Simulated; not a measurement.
**What TlHg2 (built on the sites of a database entry of NaHg2) distorts into**

Wanted: the energy along a soft mode of TlHg2 (built on the sites of a database entry of NaHg2) and the structure at the end.

Program: an electronic-structure code. Level of theory: DFT PBEsol, scalar-relativistic, plane waves, PAW. Results are calculated unless marked as measured.

The structure was built from a prototype and need not be the compound's stable phase.

### Step 1. Starting point

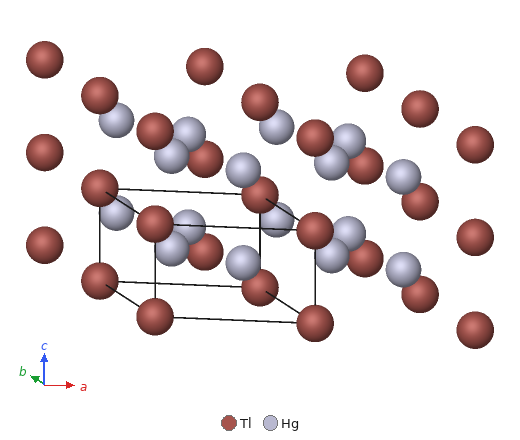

The cell as given, slightly off an axis (thallium brown, mercury light grey). 2×2×2 cells are drawn. Some periodic images of atoms are drawn too.

### Step 2. Response at finite wavevector

The cell comes from relaxations at this level that are not shown. Stability and thermal properties need the whole zone. Linear response on a 2×2×4 q mesh gives force constants as far as a supercell of that size would.

input.yaml reads:

```yaml
crystal:
  lattice:
    - [5.3096746926, -3.1993e-06, 0.0]
    - [-2.6548345756, 4.5983147693, 0.0]
    - [0.0, 0.0, 3.1129072841]
  atoms:
    - { symbol: Tl, position: [0.0, 0.0, 0.0] }
    - { symbol: Hg, position: [0.3333333333, 0.6666666667, 0.5] }
    - { symbol: Hg, position: [0.6666666667, 0.3333333333, 0.5] }
kpoints:
  mp_grid: { grid: [10, 10, 12] }
hamiltonian:
  xc: pbesol
scf:
  occupations: { method: methfessel_paxton, width: 0.15 }
output:
  eigenvalues: true
phonons:
  method: dfpt
  qmesh: [2, 2, 4]
  temperatures: { t_max: 1000, t_step: 50 }
  qpath:
    path:
      - [[0.0, 0.0, 0.0], [0.5, 0.0, 0.0], [0.33333333, 0.33333333, 0.0], [0.0, 0.0, 0.0], [0.0, 0.0, 0.5], [0.5, 0.0, 0.5], [0.33333333, 0.33333333, 0.5], [0.0, 0.0, 0.5]]
      - [[0.5, 0.0, 0.5], [0.5, 0.0, 0.0]]
      - [[0.33333333, 0.33333333, 0.5], [0.33333333, 0.33333333, 0.0]]
    npoints: 10
```

Run with:

```
$ dft run input.yaml --threads 8 --pin off --max-ram 14336MiB --backend cpu --events-out ev --progress --plain --runs-dir out
```

Numbers of over 12 decimals in the logs are rounded to 6 here.

The program printed:

```text
Engine: dft, aarch64-unknown-linux-gnu
Pseudopotentials: kind: paw
Pseudopotential: Tl, paw, valence charge 13, recommended cutoff 420 eV (normal), Tl.paw
Pseudopotential: Hg, paw, valence charge 20, recommended cutoff 420 eV (normal), Hg.paw
Functional definition: PBEsol
  exchange = pbesol_x
  correlation = pbesol_c
Crystal: 3 atoms, lattice volume = 76.003 Å³
Basis set: ecut = 420 eV, 1493 PW (Γ), exchange–correlation on 72×72×48 points (8 copies of the dense FFT grid, shifted against one another)
Bands: 32, of which v1, the nominal top of the filled ones, is band 27 counted from 1 (26 counted from 0)
Symmetry: 24 space group operations
k-points: 98 of 1200
Non-local potential: Tl, projectors of the file, l = 0: 2, l = 1: 2, l = 2: 2, l = 3: 1
Non-local potential: Hg, projectors of the file, l = 0: 3, l = 1: 2, l = 2: 2, l = 3: 1
PAW form: soft (Blöchl's): semilocal exchange-correlation on the pseudo side does not see the compensation charge
PAW frozen core: Tl, regenerated for the run's functional, and the local potential with it (the file was generated under x = pbe(κ = 0.804, μ = 0.219515), c = pbe(β = 0.066725))
PAW frozen core: Hg, regenerated for the run's functional, and the local potential with it (the file was generated under x = pbe(κ = 0.804, μ = 0.219515), c = pbe(β = 0.066725))
PAW one-centre angular grid: Tl, 590 points (default); XC on 64 Gauss nodes
PAW one-centre angular grid: Hg, 590 points (default); XC on 64 Gauss nodes
Initial density: superposition of atomic densities (neutral atoms: chi_scale 0, normalization atom), corrected by the library's trained network
Initial wavefunctions: pseudopotential atomic-orbital guess
Functional: x = pbesol(κ = 0.804, μ = 0.123457), c = pbesol(β = 0.046)
SCF iter   1: F=—  HF=-38631.736795 eV  |F-HF|=—  |Δ(HF+E_count)|=         —  Δρ=3.02e-3  dr2=9.68e-3  ethr=1.77e-3  ⟨swp⟩=5.7  Hψ=11470  notcnv=0
preconditioner: auto → Kerker (q_TF=auto, 2.569 Å⁻¹)  [metal: Δε(μ)=0.024 eV  Ē_g=11.737 eV  σ=0.150 eV  W_gap=0.14  n_scr=26 (ndim 8)  ℏωp=25.9 eV  f_vac=0.000  D(μ)=0.95/eV (n_scr^D=6)]
SCF iter   2: F=—  HF=-38631.735781 eV  |F-HF|=—  |Δ(HF+E_count)|=   1.01e-3  S|Δr|=    0.00e0  Δρ=1.60e-3  dr2=2.90e-3  ethr=1.83e-5  ⟨swp⟩=2.5  Hψ=5539  notcnv=0
SCF iter   3: F=—  HF=-38631.734955 eV  |F-HF|=—  |Δ(HF+E_count)|=   8.26e-4  S|Δr|=    0.00e0  Δρ=4.97e-4  dr2=3.04e-4  ethr=5.48e-6  ⟨swp⟩=2.1  Hψ=4559  notcnv=0
SCF iter   4: F=—  HF=-38631.734890 eV  |F-HF|=—  |Δ(HF+E_count)|=   6.52e-5  S|Δr|=    0.00e0  Δρ=1.13e-4  dr2=2.45e-5  ethr=5.74e-7  ⟨swp⟩=2.7  Hψ=4665  notcnv=0
SCF iter   5: F=—  HF=-38631.734899 eV  |F-HF|=—  |Δ(HF+E_count)|=   8.70e-6  S|Δr|=    0.00e0  Δρ=5.25e-5  dr2=2.02e-6  ethr=4.62e-8  ⟨swp⟩=2.4  Hψ=4467  notcnv=0
SCF iter   6: F=—  HF=-38631.734902 eV  |F-HF|=—  |Δ(HF+E_count)|=   2.92e-6  S|Δr|=    0.00e0  Δρ=1.28e-5  dr2=2.21e-7  ethr=3.81e-9  ⟨swp⟩=2.0  Hψ=5205  notcnv=0
SCF iter   7: F=—  HF=-38631.734902 eV  |F-HF|=—  |Δ(HF+E_count)|=   2.68e-8  S|Δr|=    0.00e0  Δρ=4.51e-6  dr2=2.14e-8  ethr=4.17e-10  ⟨swp⟩=2.0  Hψ=3564  notcnv=0
SCF iter   8: F=—  HF=-38631.734902 eV  |F-HF|=—  |Δ(HF+E_count)|=   2.85e-9  S|Δr|=    0.00e0  Δρ=8.94e-7  dr2=5.03e-10  ethr=4.04e-11  ⟨swp⟩=2.0  Hψ=4866  notcnv=0
SCF iter   9: F=—  HF=-38631.734902 eV  |F-HF|=—  |Δ(HF+E_count)|=  5.82e-11  S|Δr|=    0.00e0  Δρ=1.66e-7  dr2=2.04e-11  ethr=1.00e-12  ⟨swp⟩=2.1  Hψ=5214  notcnv=0
SCF iter  10: F=-38631.734902 eV  HF=-38631.734902 eV  |F-HF|=1.46e-11  |Δ(HF+E_count)|=  2.18e-11  S|Δr|=    0.00e0  Δρ=2.66e-8  dr2=4.41e-13  ethr=1.00e-12  ⟨swp⟩=8.0  Hψ=14644  notcnv=0
SCF 1 converged in 10 iterations: F = -38631.734902 eV  dr2 = 4.41e-13
  greatest PAW one-centre occupation: 1.000 electrons in one spin orbital (limit 2), on the Hg atom at site 2 (counted from 0), in its partial waves of l = 0
phonons: the bands overlap, so this run is a metal and interpolates without the dipole-dipole term. If the crystal is really an insulator or semiconductor, its LO-TO splitting is missing
NSCF: frozen V_eff on 98 k-points
WARN: eigensolver did not converge (k=1): 1 band(s) unlocked after 20 sweeps at ethr=1.65e-12 eV (storage-precision floor; scheduled 1.00e-12 eV) (lowest unlocked band 31, counted from 0; max residual 2.08e-4 eV among the unlocked bands, 2.08e-4 eV over every band; other slots of this pass that fall short are told together in one closing line; warning suppressed until the next SCF loop or pass starts)
WARN: eigensolver did not converge in 5 slots of this pass, the one above among them; of largest residual over every band (k=8): 1 band(s) unlocked (lowest unlocked band 31, counted from 0; max residual 2.48e-4 eV among the unlocked bands, 2.48e-4 eV over every band); of lowest unlocked band (k=1): band 31
NSCF: frozen V_eff on 364 k-points
DFPT response loops at q = (0, 0, 0) (fractional): preconditioner auto → Kerker (q_TF=auto, 2.569 Å⁻¹) (partly filled bands, converged f_vac=0.000); β = 1.00, the filter's whole step (`scf.mixing.beta` (0.50) is not read by the response loops under this deck's `scf.mixing.preconditioner`; to damp them name `kerker` or `kerker_dos`, under which they read `scf.mixing.beta`, and type it under 1.00, their step now; both keys bind the ground state too); Broyden in place of MSR1
NSCF: frozen V_eff on 1248 k-points
DFPT response loops at q = (0, 0, 0.25) (fractional): mixed as the last ones told, above
NSCF: frozen V_eff on 728 k-points
DFPT response loops at q = (0, 0, -0.5) (fractional): mixed as the last ones told, above
NSCF: frozen V_eff on 728 k-points
DFPT response loops at q = (0, -0.5, 0) (fractional): mixed as the last ones told, above
NSCF: frozen V_eff on 1248 k-points
DFPT response loops at q = (0, -0.5, 0.25) (fractional): mixed as the last ones told, above
NSCF: frozen V_eff on 728 k-points
DFPT response loops at q = (0, -0.5, -0.5) (fractional): mixed as the last ones told, above
SCF converged after 10 iterations
Stability not checked: this state was not tested for a lower state beside it, because cold or Methfessel-Paxton smearing, or corrected tetrahedra, fill the levels in a way that the test cannot read (fill_not_monotonic; see scf.lower_state_search)
Free energy (F): -38631.734902 eV
Harris-Foulkes:  -38631.734902 eV  (|F-HF|=1.46e-11)
Internal energy: -38631.735686 eV  (E = F + TS)
E sigma→0 (E₀):  -38631.735098 eV
Entropy (-TS):   0.000785 eV (0.262 meV/atom)
Fermi energy:    13.143843 eV
--- Per-component energies (eV) ---
  E_band       = -808.001452
  E_kinetic    = 1542.516940
  E_local      = -6298.051065  (includes V_loc(G=0)·N_el)
  E_nonlocal   = 471.010546
  E_hartree    = 2652.722846
  E_xc         = -667.507694
  E_vxc        = -666.585527  (∫ρ·V_xc dr)
  E_paw        = -29618.868913  (= ΣΔE_a)
  E_vpaw       = -1162.339843  (= ΣTr[D̂ρ^β])
  E_aug_tail   = 0.001826  (compensation charges beyond the density's cutoff)
  E_ewald      = -6714.255740
  E_core_change = 0.695568  (= ΣΔE_core)
  E_smearing   = 0.000785  (= −TS)
  E_closure    = -0.000000  (closes the sum)
  Σ components = -38631.734902   (vs F -38631.734902, Δ=0.00e0)
--- Band table (eV; the first three rows and the last of 98) ---
  k-point 0: bands = [... 23 lower, 6.8769, 9.7065, 11.8639, 13.6250, 13.6250, 14.0697, 14.0697, 20.3365, ... 1 higher]
  k-point 1: bands = [... 23 lower, 6.8351, 9.7667, 11.9337, 13.7590, 13.7590, 14.2112, 14.2112, 19.2366, ... 1 higher]
  k-point 2: bands = [... 23 lower, 6.7256, 9.9554, 12.1573, 14.1479, 14.1479, 14.6090, 14.6090, 17.2454, ... 1 higher]
  k-point 97: bands = [... 23 lower, 9.5853, 10.7556, 11.5461, 11.5899, 12.5367, 13.1777, 18.4057, 18.8846, ... 1 higher]
--- Phonons (Γ-DFPT): 4 representative perturbations + reference (Σ response iterations 12) ---
  ASR residual: 1.904e-4 → 0.000e0 eV/Å²; symmetrization residual: 1.465e-4 eV/Å²
  ASR residual per site (eV/Å²): 1.90e-4 8.91e-5 8.91e-5
  Γ frequencies (cm⁻¹): -9.32 0.00 0.00 0.00 23.94 54.89 54.89 72.24 72.24
--- Phonons (arbitrary-q DFPT): 6 irreducible q on the 2×2×4 mesh ---
  q = [0.0000, 0.0000, 0.0000] (star 1, of the zone-centre solve; hermiticity 1.27e-4, symmetrization 4.04e-6): -9.32 -0.00 0.00 0.00 23.94 54.89 54.89 72.24 72.24
  q = [0.0000, 0.0000, 0.2500] (star 2, 4 solved perturbations in 1584 linear systems a pass and spin channel, the states on 624 of 1200 k-point pairs; hermiticity 4.70e-5, symmetrization 2.56e-6): 15.40 15.40 37.92 48.18 48.88 48.88 69.95 69.95 70.25
  q = [0.0000, 0.0000, -0.5000] (star 1, 4 solved perturbations in 924 linear systems a pass and spin channel, the states on 364 of 1200 k-point pairs; hermiticity 2.84e-6, symmetrization 1.44e-6): 17.98 17.98 31.13 31.13 58.76 66.78 66.78 71.29 100.59
  q = [0.0000, -0.5000, 0.0000] (star 3, 6 solved perturbations in 1890 linear systems a pass and spin channel, the states on 364 of 1200 k-point pairs; hermiticity 1.18e-4, symmetrization 2.05e-4): 8.81 12.71 19.13 26.08 27.22 28.03 56.92 63.99 83.64
  q = [0.0000, -0.5000, 0.2500] (star 6, 6 solved perturbations in 3240 linear systems a pass and spin channel, the states on 624 of 1200 k-point pairs; hermiticity 6.90e-5, symmetrization 7.30e-6): 18.39 23.62 27.00 40.42 41.60 55.74 56.28 75.64 77.30
  q = [0.0000, -0.5000, -0.5000] (star 3, 6 solved perturbations in 1890 linear systems a pass and spin channel, the states on 364 of 1200 k-point pairs; hermiticity 5.14e-5, symmetrization 1.15e-5): -12.54 14.32 28.21 39.10 53.75 65.05 69.47 73.72 105.50
  sum rule: each row above includes the acoustic sum rule's correction from the zone centre's row sums; it moved no ω² by more than (0.50 cm⁻¹)²
  mesh force constants: q→R imaginary residual 7.02e-18; ASR residual 1.904e-4 → 0.000e0 eV/Å²; symmetrization residual 2.220e-15 eV/Å²
  interpolated dispersion: 93 rows × 9 modes
  density of states and harmonic sums: on the 14×14×20 q-mesh, interpolated from the force constants of a 2×2×4 supercell (no non-analytic term)
  largest difference from the sums on the solved wave vectors: F 1.20e-1 eV, S 1.47e-4 and C_V 2.73e-5 eV/K
  zero-point energy: 0.024971 eV/cell   skipped modes (ω ≤ 0): 44, of them read as no rigid motion or as one in doubt: 41 (1.224e-1 modes/cell left out, lowest -12.54 cm⁻¹)   left out of the sums: 1.37e-2 of the cell's modes: C_V's classical limit lies that fraction below 3 k_B per atom; for a crystal, a wire or a layer, F and S can be off by more, and a phonons.interpolated_qmesh denser along its periods is the remedy for the sampling
```

The job ended after 4.4 min (8 threads of Arm Neoverse V2, shared host; peak memory 3.2 GiB).

In the SCF lines HF is the Harris–Foulkes energy and dr2 the Hartree energy of the density residual, in eV; the loop may stop once dr2 is under the threshold and the program's other checks hold. Hψ counts applications of the Hamiltonian.

Numbers from this step:

```yaml
volume_per_atom: 25.33 Å³
gap_on_the_k_mesh: 0 eV
sum_rule_residual_before_enforcement: 1.90e-4 eV/Å²
lowest_frequency_on_the_path: -12.54 cm⁻¹
point_group: 6/mmm
highest_frequency_on_the_path_or_at_a_solved_wavevector: 106.6 cm⁻¹
highest_optical_mode_at_the_zone_centre_no_lo_to_term: 72.24 cm⁻¹
lowest_optical_zone_centre_mode: -9.32 cm⁻¹
lowest_mode_on_the_q_mesh_acoustic_modes_at_gamma_apart: -12.54 cm⁻¹
```

Frequencies (cm⁻¹) solved at each irreducible wavevector; negative means imaginary. Frequencies by wavevector, by row:

| q in reciprocal lattice units | star | mode 1 | mode 2 | mode 3 | mode 4 | mode 5 | mode 6 | mode 7 | mode 8 | mode 9 |
| --- | --- | --- | --- | --- | --- | --- | --- | --- | --- | --- |
| 0 0 0 | 1 | -9.3 | 0 | 0 | 0 | 23.9 | 54.9 | 54.9 | 72.2 | 72.2 |
| 0 0 0.25 | 2 | 15.4 | 15.4 | 37.9 | 48.2 | 48.9 | 48.9 | 70 | 70 | 70.2 |
| 0 0 -0.5 | 1 | 18 | 18 | 31.1 | 31.1 | 58.8 | 66.8 | 66.8 | 71.3 | 100.6 |
| 0 -0.5 0 | 3 | 8.8 | 12.7 | 19.1 | 26.1 | 27.2 | 28 | 56.9 | 64 | 83.6 |
| 0 -0.5 0.25 | 6 | 18.4 | 23.6 | 27 | 40.4 | 41.6 | 55.7 | 56.3 | 75.6 | 77.3 |
| 0 -0.5 -0.5 | 3 | -12.5 | 14.3 | 28.2 | 39.1 | 53.8 | 65 | 69.5 | 73.7 | 105.5 |

Interpolated from a 2×2×4 q mesh. Phonon branches along the path, in cm⁻¹:

| point | branch 1 | branch 2 | branch 3 | branch 4 | branch 5 | branch 6 | branch 7 | branch 8 | branch 9 |
| --- | --- | --- | --- | --- | --- | --- | --- | --- | --- |
| Γ | -9 | 0 | 0 | 0 | 24 | 55 | 55 | 72 | 72 |
| M | 9 | 13 | 19 | 26 | 27 | 28 | 57 | 64 | 84 |
| K | 12 | 12 | 19 | 22 | 22 | 22 | 68 | 68 | 76 |
| Γ | -9 | 0 | 0 | 0 | 24 | 55 | 55 | 72 | 72 |
| A | 18 | 18 | 31 | 31 | 59 | 67 | 67 | 71 | 101 |
| L | -12 | 14 | 28 | 39 | 54 | 65 | 70 | 74 | 106 |
| H | -6 | -6 | 20 | 51 | 51 | 65 | 70 | 70 | 107 |
| A | 18 | 18 | 31 | 31 | 59 | 67 | 67 | 71 | 101 |
| jump to L | -12 | 14 | 28 | 39 | 54 | 65 | 70 | 74 | 106 |
| M | 9 | 13 | 19 | 26 | 27 | 28 | 57 | 64 | 84 |
| jump to H | -6 | -6 | 20 | 51 | 51 | 65 | 70 | 70 | 107 |
| K | 12 | 12 | 19 | 22 | 22 | 22 | 68 | 68 | 76 |

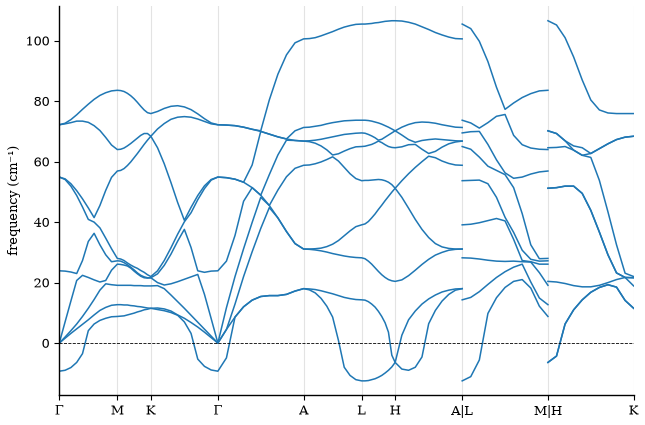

Phonon branches along the path.

Symmetry leaves 6 wavevectors to solve. The lowest mode among them, the acoustic zeros apart, lies at q = (0, -0.5, -0.5) and is imaginary, 12.5i cm⁻¹, so the energy falls along it.

### Step 3. The mode frozen in, largest atomic shift 0 Å

The mode followed lies at q = (0, -0.5, -0.5) with frequency 12.5i cm⁻¹, the softest among the wavevectors solved. At small amplitude the distorted cell has space group no. 74 by a symmetry search on the positions. The undistorted cell that holds it gives the zero of energy on the same k mesh.

System of this step: TlHg2 (built on the sites of a database entry of NaHg2). The structure is hexagonal, space group P6/mmm (No. 191). The conventional cell has a = 5.310 Å, b = 5.310 Å, c = 3.113 Å, α = 90.00°, β = 90.00°, γ = 120.00°. Tl has 2 Tl at 3.11 Å and 12 Hg at 3.44 Å nearest. Nearest to Hg lie 5 Hg at 3.07 to 3.11 Å and 6 Tl at 3.44 Å. Farther neighbours are not listed.

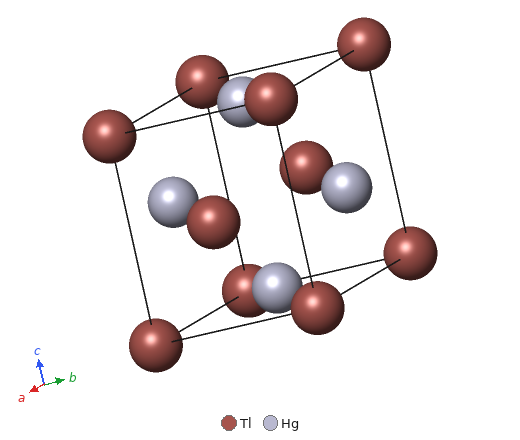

The cell of this step (thallium brown, mercury light grey). Some periodic images of atoms are drawn too.

input.yaml reads:

```yaml
crystal:
  lattice:
    - [-5.3096746926, 3.1993e-06, 0.0]
    - [-2.654840117, -4.59831157, -3.1129072841]
    - [-2.654840117, -4.59831157, 3.1129072841]
  atoms:
    - { symbol: Tl, position: [0.0, 0.0, 0.0] }
    - { symbol: Tl, position: [0.0, 0.5, 0.5] }
    - { symbol: Hg, position: [0.3333333333, 0.9166666667, 0.4166666667] }
    - { symbol: Hg, position: [0.3333333333, 0.4166666667, 0.9166666667] }
    - { symbol: Hg, position: [0.6666666667, 0.0833333333, 0.5833333333] }
    - { symbol: Hg, position: [0.6666666667, 0.5833333333, 0.0833333333] }
kpoints:
  mp_grid: { grid: [6, 6, 6] }
hamiltonian:
  xc: pbesol
scf:
  occupations: { method: methfessel_paxton, width: 0.15 }
output:
  forces: true
  stress: true
  eigenvalues: true
```

The program printed:

```text
[...]
Crystal: 6 atoms, lattice volume = 152.007 Å³
Basis set: ecut = 420 eV, 2969 PW (Γ), exchange–correlation on 72×90×90 points (8 copies of the dense FFT grid, shifted against one another)
Bands: 64, of which v1, the nominal top of the filled ones, is band 53 counted from 1 (52 counted from 0)
Symmetry: 16 space group operations
[...]
k-points: 46 of 216
[...]
k-point 0: bands = [... 49 lower, 10.3949, 10.9362, 11.8679, 11.8954, 13.6229, 13.6240, 14.0706, 14.0720, ... 7 higher]
  k-point 1: bands = [... 49 lower, 10.0522, 11.1827, 11.6338, 13.0856, 13.1729, 13.4973, 13.8335, 14.6915, ... 7 higher]
  k-point 2: bands = [... 49 lower, 9.6173, 11.2591, 11.3588, 12.9554, 13.7386, 13.7682, 14.1438, 16.0665, ... 7 higher]
  k-point 45: bands = [... 49 lower, 8.6547, 10.4540, 11.1712, 11.6340, 13.4922, 14.4047, 15.0569, 17.8020, ... 7 higher]
[key lines of the parts left out:]
SCF converged after 7 iterations
Free energy (F): -77263.419427 eV
Fermi energy:    13.095009 eV
P = ⅓ Tr σ = 0.1420 GPa (1.420 kbar)
```

The job ended after 2.1 s (8 threads; peak memory 0.85 GiB).

This step gave:

| Property | Result |
| --- | --- |
| pressure | 0.1420 GPa |
| energy from the undistorted cell | 0 meV/atom |

The run ends at a pressure of 0.14 GPa, with forces up to 0.0039 eV/Å.

### Step 4. The mode frozen in, largest atomic shift 0.14 Å

The atoms are moved along the unstable eigenvector, the largest shift by 0.14 Å, with the cell fixed.

input.yaml, the sections that differ from step 3:

```yaml
crystal:
  lattice:
    - [-5.3096746926, 3.1993e-06, 0.0]
    - [-2.654840117, -4.59831157, -3.1129072841]
    - [-2.654840117, -4.59831157, 3.1129072841]
  atoms:
    - { symbol: Tl, position: [-0.0152229736, 0.0152229736, 0.0152229736] }
    - { symbol: Tl, position: [0.0152229736, 0.4847770264, 0.4847770264] }
    - { symbol: Hg, position: [0.3333333333, 0.9113792435, 0.4219540899] }
    - { symbol: Hg, position: [0.3333333333, 0.4219540899, 0.9113792435] }
    - { symbol: Hg, position: [0.6666666667, 0.0780459101, 0.5886207565] }
    - { symbol: Hg, position: [0.6666666667, 0.5886207565, 0.0780459101] }
# kpoints, hamiltonian, scf, output: as in step 3
```

The program printed:

```text
[...]
Crystal: 6 atoms, lattice volume = 152.007 Å³
Basis set: ecut = 420 eV, 2969 PW (Γ), exchange–correlation on 72×90×90 points (8 copies of the dense FFT grid, shifted against one another)
Bands: 64, of which v1, the nominal top of the filled ones, is band 53 counted from 1 (52 counted from 0)
Symmetry: 8 space group operations
[...]
k-points: 46 of 216
[...]
k-point 0: bands = [... 49 lower, 10.4246, 10.9183, 11.8622, 11.8917, 13.6277, 13.6441, 14.0253, 14.0508, ... 7 higher]
  k-point 1: bands = [... 49 lower, 10.1017, 11.1559, 11.6376, 13.0724, 13.1724, 13.5241, 13.8439, 14.6633, ... 7 higher]
  k-point 2: bands = [... 49 lower, 9.7772, 11.1756, 11.4260, 12.9518, 13.6936, 13.7769, 14.1924, 16.0441, ... 7 higher]
  k-point 45: bands = [... 49 lower, 8.6460, 10.4532, 11.1309, 11.6712, 13.4748, 14.4268, 15.0531, 17.8166, ... 7 higher]
[key lines of the parts left out:]
SCF converged after 7 iterations
Free energy (F): -77263.423039 eV
Fermi energy:    13.086883 eV
P = ⅓ Tr σ = 0.1999 GPa (1.999 kbar)
```

Run time: 2.3 s. Hardware: 8 threads; peak memory 0.86 GiB; 16 s of CPU time.

Numbers from this step:

| Property | Result |
| --- | --- |
| pressure | 0.1999 GPa |
| energy from the undistorted cell | -0.727 meV/atom |

The energy, extrapolated to zero smearing, is -0.73 meV/atom against the undistorted cell.

The run ends at a pressure of 0.20 GPa, with forces up to 0.022 eV/Å.

(Continued in part 2 of 3.)

[Logs are printed without paths, hosts, clocks, repeated set-up lines and the standing remarks that a program may print on its own settings, such as how far it seeks lower states.]

[Hosts, paths, dates, database ids (printed as entryN), source tags and the programs' standing remarks are cut or masked in the printed files.]
